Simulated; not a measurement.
BH$_{4}$O$_{2}$F: several calculations on one system

## 1. Relaxation

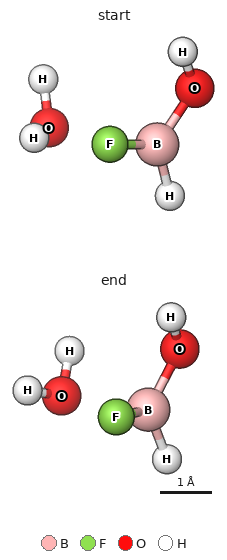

The structure of BH4O2F before (top) and after (bottom) a relaxation, at one scale.

Style: ball-and-stick. Shown from a free direction.

The run was meant to prepare an end point of a later path (reaction) calculation, from a guessed geometry; whether the relaxed structure still is that end point isn't judged here.

All numbers below come from RKS PBE0-D4/def2-SVP.

Input
```yaml
crystal:
  periodic: [false, false, false]
  atoms:
    - { symbol: B, position_ang: [-0.101478, -0.320879, -0.133932] }
    - { symbol: F, position_ang: [-0.082981, -0.705228, 1.145251] }
    - { symbol: O, position_ang: [1.028493, -0.408991, -0.864501] }
    - { symbol: H, position_ang: [1.775687, -0.751443, -0.359556] }
    - { symbol: H, position_ang: [-1.140332, -0.016736, -0.649879] }
    - { symbol: O, position_ang: [0.015282, 2.008213, 1.033414] }
    - { symbol: H, position_ang: [0.955066, 2.205305, 1.116141] }
    - { symbol: H, position_ang: [-0.137836, 1.334459, 1.731563] }
basis:
  gaussian: { orbitals: def2-SVP }
hamiltonian:
  xc: pbe0
  dispersion: d4
relax:
  f_tol: 0.03
  max_steps: 50
output:
  orbitals: {}
```

Command:
```bash
dft run input.yaml --threads 1 --pin off --max-ram 2048MiB --backend cpu --events-out ev --progress --plain --runs-dir out
```

Question: Summarise the run.

Answer: H7 moves most after the best rigid fit: 0.53 Å. Largest moves by element: H 0.53 Å, O 0.38 Å, F 0.23 Å, B 0.21 Å. Some distances before and after: B1–O6 2.608 → 2.035 Å, B1–O3 1.348 → 1.371 Å, B1–F2 1.336 → 1.358 Å, O6–H8 0.982 → 0.966 Å. Among the angles between lasting bonds that change: H7–O6–H8 103.4° → 105.5°, F2–B1–O3 119.2° → 117.1°. Over 11 accepted moves (13 points after the start) the energy falls by 6.76 kJ/mol. Largest force component: 0.65 eV/Å at the start, 0.0088 eV/Å at the end. The line search rejected the trial steps at points 6, 9 of the run, counted from 0. The run took 33 s on 1 thread of Arm Neoverse V2 (shared host), peak memory 0.14 GiB.

## 2. Relaxation

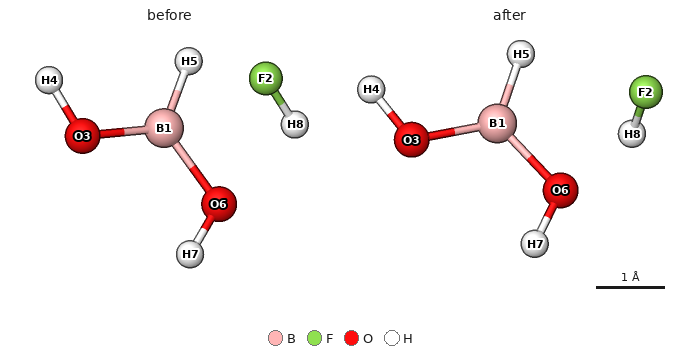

The structure of BH₄O₂F before (left) and after (right) a relaxation, at one scale.

A ball-and-stick model, seen at a tilt.

The run was meant to prepare an end point of a later path (reaction) calculation, from a guessed geometry; whether the relaxed structure still is that end point isn't judged here.

Theory: RKS PBE0-D4/def2-SVP. Set-up: no spin polarisation; force threshold 0.03 eV/Å; at most 50 steps.

Question: What changed between the two?

Answer: The largest move after the best rigid fit is that of F2, 0.63 Å. By element the largest moves are F 0.63 Å, H 0.43 Å, O 0.31 Å, B 0.12 Å. Some distances before and after: B1–O6 1.386 → 1.370 Å, F2–H8 0.924 → 0.935 Å. After 8 accepted moves (10 points after the start) the energy has fallen by 2.73 kcal/mol. The largest force component goes from 0.78 to 0.029 eV/Å. The line search rejected the trial steps at points 3, 5 of the run, counted from 0. Cost: 25 s on 1 thread of Arm Neoverse V2, with other jobs on the host, peak memory 0.13 GiB.

Limits of the set-up: the start holds two separate molecules, 2.2 Å apart at their closest, whose relative position is a soft coordinate.

## 3. Path

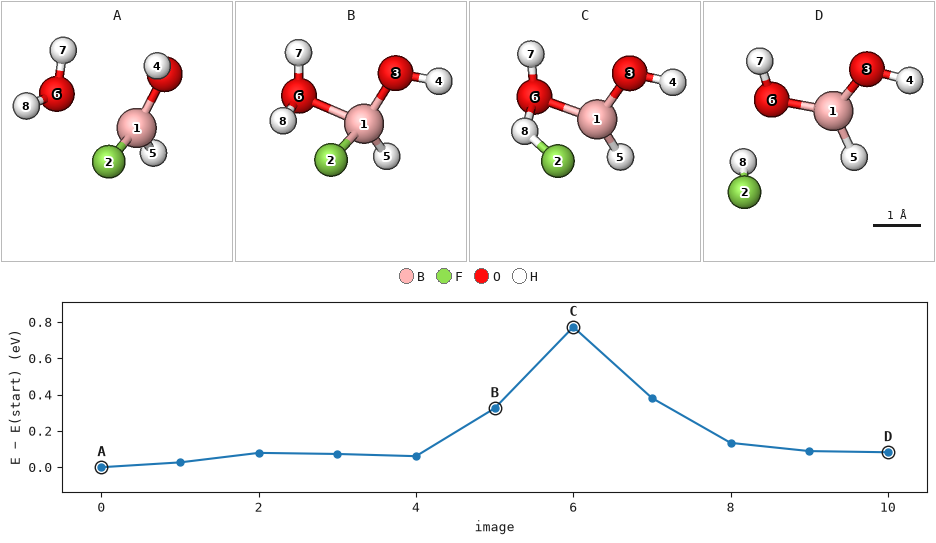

A nudged-elastic-band calculation for BH4O2F. Images are numbered from 0 (start) to 10 (end). Frames A to D are images 0, 5, 6, 10. The picture is a ball-and-stick view, seen at a tilt.

Theory: RKS PBE0-D4/def2-SVP. Set-up: 9 movable images; climbing image; force threshold 0.05 eV/Å; iteration limit 53; starting path through a guess of the saddle point.

**What happens along the path, and what is the barrier?**

The path has more than one stage, and so few images may leave a stage unresolved. Breaking: B1–F2 (1.36 → 1.69 at the top → 2.97 Å), O6–H8 (0.97 → 1.22 at the top → 1.75 Å). Forming: B1–O6 (2.04 → 1.51 at the top → 1.37 Å), F2–H8 (2.41 → 1.15 at the top → 0.94 Å). Forward barrier 0.77 eV, backward barrier 0.69 eV, with image 6 at the top; the reaction energy is +0.08 eV. The band converged in 14 iterations. The largest component of the band force went from 30 to 0.03 eV/Å. The climbing image converged on the top of the path. Its vibrational analysis gives one imaginary mode (925i cm⁻¹), as a transition state must have.
